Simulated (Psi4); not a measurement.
**Run report: BH2F, single-point calculation**

- system: BH2F
- method: PBE0/cc-pVDZ, RKS (Psi4 1.11)

The geometry comes from this level: PBE0-D4/def2-TZVP.

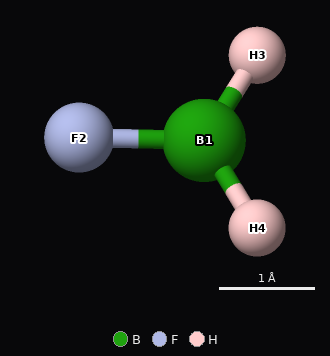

**Figure 1.** The structure as given in the input (ball-and-stick view, seen at a tilt; atoms are numbered from 1 in the order of the input).

The input (input.in)
```
memory 1600 mb

molecule {
  B     -0.027300    -0.004000    -0.030800
  F      1.061200    -0.296700     0.649900
  H     -1.012500    -0.649100     0.186200
  H      0.034200     0.889600    -0.825600
  symmetry c1
}

set globals {
  puream true
  scf_type pk
  dft_radial_points 99
  dft_spherical_points 590
}

result = energy("pbe0/cc-pVDZ")
print_variables()
```

Run on 1 thread of Intel Xeon @ 2.60GHz (Ice Lake), 24 GiB of memory available, shared host.

Run as:
```bash
psi4 input.in input.out -n 1
```

The program's output
```
Psi4 1.11 release

   => Loading Basis Set <=

    Name: CC-PVDZ
    Role: ORBITAL
    Keyword: BASIS

         ---------------------------------------------------------
                                   SCF
                              RKS Reference
                        1 Threads,   1525 MiB Core
         ---------------------------------------------------------

  ==> Geometry <==

    Molecular point group: c1
    Full point group: C1

    Geometry (in Angstrom), charge = 0, multiplicity = 1:

       Center              X                  Y                   Z               Mass
    ------------   -----------------  -----------------  -----------------  -----------------
         B           -0.616700893711     0.165828580121    -0.385652607162    11.009305360000
         F            0.471799106289    -0.126871419879     0.295047392838    18.998403162730
         H           -1.601900893711    -0.479271419879    -0.168652607162     1.007825032230
         H           -0.555200893711     1.059428580121    -1.180452607162     1.007825032230

  Running in c1 symmetry.

  Rotational constants: A =      7.45578  B =      1.07051  C =      0.93610 [cm^-1]
  Rotational constants: A = 223518.73916  B =  32093.00117  C =  28063.60596 [MHz]
  Nuclear repulsion =   27.175758468175218

  Charge       = 0
  Multiplicity = 1
  Electrons    = 16
  Nalpha       = 8
  Nbeta        = 8

  ==> Algorithm <==

  SCF Algorithm Type is PK.
  DIIS enabled.
  MOM disabled.
  Fractional occupation disabled.
  Guess Type is SAD.
  Energy threshold   = 1.00e-06
  Density threshold  = 1.00e-06
  Integral threshold = 1.00e-12

  ==> Primary Basis <==

  Basis Set: CC-PVDZ
    Blend: CC-PVDZ
    Number of shells: 18
    Number of basis functions: 38
    Number of Cartesian functions: 40
    Spherical Harmonics?: true
    Max angular momentum: 2

  ==> DFT Potential <==

   => LibXC <=

    Version 7.1.2

   => Composite Functional: PBE0 <=

    PBE0 Hyb-GGA Exchange-Correlation Functional

    Deriv               =              1
    GGA                 =           TRUE
    Meta                =          FALSE

    Exchange Hybrid     =           TRUE
    MP2 Hybrid          =          FALSE

   => Exchange Functionals <=

    0.7500   Perdew, Burke & Ernzerhof

   => Exact (HF) Exchange <=

    0.2500               HF

   => Correlation Functionals <=

    1.0000   Perdew, Burke & Ernzerhof

   => LibXC Density Thresholds  <==

    XC_HYB_GGA_XC_PBEH:  1.00E-15

   => Molecular Quadrature <=

    Radial Scheme          =       TREUTLER
    Pruning Scheme         =           NONE
    Nuclear Scheme         =       TREUTLER

    Blocking Scheme        =         OCTREE
    BS radius alpha        =              1
    Pruning alpha          =              1
    Radial Points          =             99
    Spherical Points       =            590
    Total Points           =         225069
    Total Blocks           =           1662
    Max Points             =            256
    Max Functions          =             38
    Weights Tolerance      =       1.00E-15

  ==> Integral Setup <==

  Using in-core PK algorithm.
   Calculation information:
      Number of atoms:                   4
      Number of AO shells:              18
      Number of primitives:             54
      Number of atomic orbitals:        40
      Number of basis functions:        38

      Integral cutoff                 1.00e-12
      Number of threads:                 1

  Performing in-core PK
  Using 549822 doubles for integral storage.
  We computed 14706 shell quartets total.
  Whereas there are 14706 unique shell quartets.

  ==> DiskJK: Disk-Based J/K Matrices <==

    J tasked:                  Yes
    K tasked:                  Yes
    wK tasked:                  No
    Memory [MiB]:              903
    Schwarz Cutoff:          1E-12

  Cached 100.0% of DFT collocation blocks in 0.235 [GiB].

  Minimum eigenvalue in the overlap matrix is 2.0210063430E-02.
  Reciprocal condition number of the overlap matrix is 5.3646954163E-03.
    Using symmetric orthogonalization.

  ==> Pre-Iterations <==

  SCF Guess: Superposition of Atomic Densities via on-the-fly atomic UHF (no occupation information).

   -------------------------
    Irrep   Nso     Nmo
   -------------------------
     A         38      38
   -------------------------
    Total      38      38
   -------------------------

  ==> Iterations <==

                        Total Energy        Delta E     RMS |[F,P]|

   @RKS iter SAD:  -125.26278780182632   -1.25263e+02   0.00000e+00
   @RKS iter   1:  -125.75771684451394   -4.94929e-01   6.97039e-03 ADIIS/DIIS
   @RKS iter   2:  -125.75759429479589    1.22550e-04   8.03509e-03 ADIIS/DIIS
   @RKS iter   3:  -125.78564260064395   -2.80483e-02   1.44961e-03 ADIIS/DIIS
   @RKS iter   4:  -125.78692301837469   -1.28042e-03   1.26019e-04 ADIIS/DIIS
   @RKS iter   5:  -125.78693360913537   -1.05908e-05   1.54899e-05 DIIS
   @RKS iter   6:  -125.78693375526765   -1.46132e-07   8.77892e-07 DIIS
  Energy and wave function converged.

  ==> Post-Iterations <==

   Electrons on quadrature grid:
      Ntotal   =   15.9999998736 ; deviation = -1.264e-07

    Orbital Energies [Eh]
    ---------------------

    Doubly Occupied:

       1A    -24.801587     2A     -6.856888     3A     -1.258068
       4A     -0.585123     5A     -0.496196     6A     -0.478831
       7A     -0.462001     8A     -0.337187

    Virtual:

       9A     -0.035161    10A      0.116330    11A      0.139806
      12A      0.222813    13A      0.254604    14A      0.310674
      15A      0.322347    16A      0.469260    17A      0.614538
      18A      0.633408    19A      0.638528    20A      0.787066
      21A      0.915436    22A      1.059093    23A      1.133137
      24A      1.279133    25A      1.345300    26A      1.385664
      27A      1.556481    28A      1.689464    29A      1.714132
      30A      1.940872    31A      2.100068    32A      2.269814
      33A      2.367085    34A      3.581711    35A      3.615303
      36A      3.724532    37A      3.909396    38A      4.043118

    Final Occupation by Irrep:
              A
    DOCC [     8 ]
    NA   [     8 ]
    NB   [     8 ]

  @RKS Final Energy:  -125.78693375526765

   => Energetics <=

    Nuclear Repulsion Energy =             27.1757584681752178
    One-Electron Energy =                -227.1914871123187538
    Two-Electron Energy =                  85.6993738052788245
    DFT Exchange-Correlation Energy =     -11.4705789164029426
    Empirical Dispersion Energy =           0.0000000000000000
    VV10 Nonlocal Energy =                  0.0000000000000000
    Total Energy =                       -125.7869337552676541

Computation Completed

Properties will be evaluated at   0.000000,   0.000000,   0.000000 [a0]

Properties computed using the SCF density matrix

 Multipole Moments:

 ------------------------------------------------------------------------------------
     Multipole            Electronic (a.u.)      Nuclear  (a.u.)        Total (a.u.)
 ------------------------------------------------------------------------------------

 L = 1.  Multiply by 2.5417464519 to convert [e a0] to [Debye]
 Dipole X            :          1.6810686           -1.8791707           -0.1981020
 Dipole Y            :         -0.4522180            0.5054210            0.0532030
 Dipole Z            :          1.0514932           -1.1752995           -0.1238063
 Magnitude           :                                                    0.2395892

 ------------------------------------------------------------------------------------

	total time  =          4 seconds =       0.07 minutes

  Variable Map:
  ----------------------------------------------------------------------------
  "CURRENT ENERGY"              =>    -125.786933755268
  "CURRENT REFERENCE ENERGY"    =>    -125.786933755268
  "DD SOLVATION ENERGY"         =>       0.000000000000
  "DFT FUNCTIONAL TOTAL ENERGY" =>    -125.786933755268
  "DFT TOTAL ENERGY"            =>    -125.786933755268
  "DFT VV10 ENERGY"             =>       0.000000000000
  "DFT XC ENERGY"               =>     -11.470578916403
  "GRID ELECTRONS ALPHA"        =>       7.999999936799
  "GRID ELECTRONS BETA"         =>       7.999999936799
  "GRID ELECTRONS TOTAL"        =>      15.999999873598
  "NUCLEAR REPULSION ENERGY"    =>      27.175758468175
  "ONE-ELECTRON ENERGY"         =>    -227.191487112319
  "PCM POLARIZATION ENERGY"     =>       0.000000000000
  "PE ENERGY"                   =>       0.000000000000
  "SCF ITERATION ENERGY"        =>    -125.786933755268
  "SCF ITERATIONS"              =>       6.000000000000
  "SCF TOTAL ENERGY"            =>    -125.786933755268
  "TWO-ELECTRON ENERGY"         =>      85.699373805279
  "XC GRID RADIAL POINTS"       =>      99.000000000000
  "XC GRID SPHERICAL POINTS"    =>     590.000000000000
  "XC GRID TOTAL POINTS"        =>  225069.000000000000

  Array Variable Map:
  ----------------------------------------------------------------------------
  "CURRENT DIPOLE"              =>      -0.198102038062 ... -0.123806275720 1 by 3
  "SCF DIPOLE"                  =>      -0.198102038062 ... -0.123806275720 1 by 3
  "SCF TOTAL ENERGIES"          =>    -125.262787801826 ... -125.786933755268 1 by 7

    Psi4 run time: 0:00:03.71
```

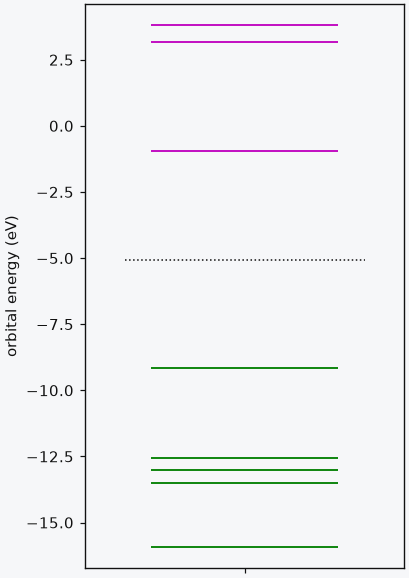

**Figure 2.** Orbital energies near the frontier; the dotted line parts filled from empty levels, and levels within 0.02 eV of each other stand side by side. Highest filled −9.18 eV, lowest empty −0.96 eV, 8.22 eV apart.

Summary

- outcome: converged
- total energy: −125.786934 hartree
- basis functions: 38
- HOMO: −9.18 eV
- LUMO: −0.96 eV
- dipole moment: 0.61 D
- wall time: 5.4 s
- peak memory: 0.48 GiB
